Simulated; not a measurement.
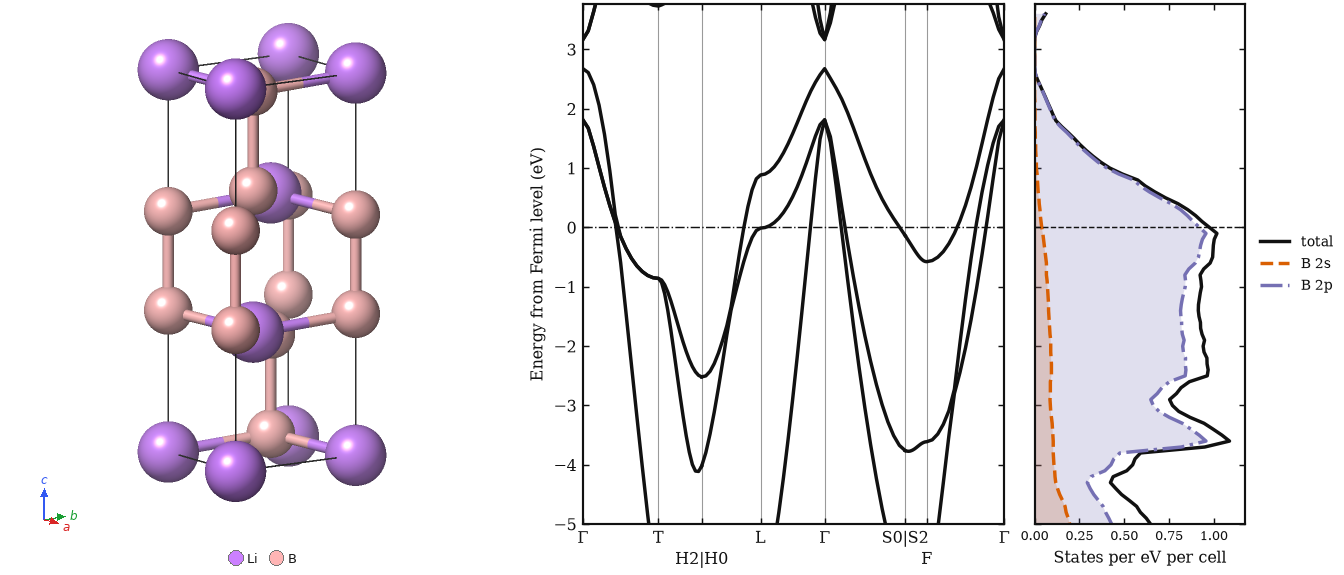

Band structure and density of states of LiB2, space group R-3m, 3 atoms in the cell, beside the structure. Computed with an electronic-structure code: DFT PBE, scalar-relativistic, plane waves, PAW, no spin polarisation, 18×18×18 k mesh, 420 eV cutoff, Gaussian smearing of 0.1 eV. Energies are counted from the Fermi level. The partial curves are projected on Löwdin-orthogonalised atomic shells.

A metal: 3 bands cross the Fermi level along this path. Bands cross the Fermi level on Γ–T, H0–L, L–Γ, Γ–S0 and F–Γ, and not on T–H2 and S2–F. The density of states at the Fermi level is about 0.97 per eV and cell (mean within 0.25 eV), or 0.32 per atom. By projected weight, the states within 0.3 eV of the Fermi level are B 2p almost alone.

The structure is an invented one, so it need not be a known or stable phase.

Run time: the PBE single point behind this (3 atoms in its input) needed 77 s of wall time on one thread of AMD EPYC 7R43 (Zen 3), with a peak memory of 0.52 GiB. The host was shared, and the program was a development build.
